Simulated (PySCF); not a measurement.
# Single-point calculation of H2

System: H2.
Method: RKS-based B3LYP, H def2-TZVP; non-relativistic Hamiltonian; density fitting (PySCF 2.14.0).

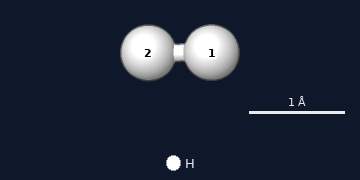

Figure 1. The structure (ball-and-stick view, seen at a tilt; atoms are numbered from 1 in the order of the input). Bond lengths as drawn: H–H 0.67 Å.

**Input file**
```python
from pyscf import gto, scf, dft
mol = gto.M(atom='''
H      0.000000     0.000000     0.000000
H      0.000000     0.000000     0.672000''',
    basis={'H': 'def2-TZVP'},
    charge=0, spin=0)
mf = dft.RKS(mol, xc='B3LYP')
mf.grids.atom_grid = (50, 194)
aux = {'H': 'def2-universal-JKFIT'}
mf = mf.density_fit(auxbasis=aux)
mf.conv_tol = 1e-08
mf.diis_space = 10
mf.max_cycle = 60
mf.init_guess = 'minao'
mf.verbose = 4
mf.kernel()
```

The script is an equivalent of the set-up of the self-consistent field. The run itself was carried out by a driver, which started from the orbitals of the step before it where there was one and computed the further properties.

Hardware: 2 threads of Arm Neoverse V2, 24 GiB of memory available, shared host.

Launched with:
```bash
OMP_NUM_THREADS=2 python axn.py task.json out
```

**Output**
```
init E= -0.951916935398701
  HOMO = -0.491288492196934  LUMO = 0.0492696197169194  gap/eV = 14.70934
cycle= 1 E= -1.17485210033576  delta_E= -0.223  |g|= 0.0463  |ddm|= 0.479
  HOMO = -0.438330471060203  LUMO = 0.0749738173058012  gap/eV = 13.96772
cycle= 2 E= -1.17561629853364  delta_E= -0.000764  |g|= 0.0102  |ddm|= 0.0398
  HOMO = -0.449650478383864  LUMO = 0.0710778568254996  gap/eV = 14.16974
cycle= 3 E= -1.17565627404385  delta_E= -4e-05  |g|= 0.000109  |ddm|= 0.00718
  HOMO = -0.449596560863938  LUMO = 0.0710930192850722  gap/eV = 14.16869
cycle= 4 E= -1.17565627708465  delta_E= -3.04e-09  |g|= 9.04e-07  |ddm|= 6.25e-05
  HOMO = -0.449597610253362  LUMO = 0.0710925405896015  gap/eV = 14.16870
```

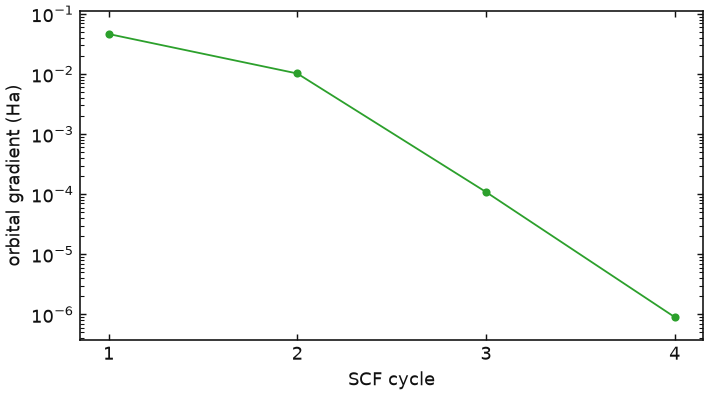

Figure 2. Convergence of the self-consistent field: orbital gradient against the SCF cycle. The residual falls at every step.

```
Extra cycle  E= -1.17565627708504  delta_E= -3.83e-13  |g|= 2.32e-07  |ddm|= 1.04e-06
converged SCF energy = -1.17565627708504
```

**Summary**

```json
{"quantity": "outcome", "value": "converged"}
{"quantity": "SCF energy", "value": "−1.175656 hartree"}
{"quantity": "peak memory", "value": "0.2 GiB"}
```

The PySCF run behind this (2 atoms in its input) needed 0.2 s of wall time on 2 threads of Arm Neoverse V2. The machine was shared with other jobs.
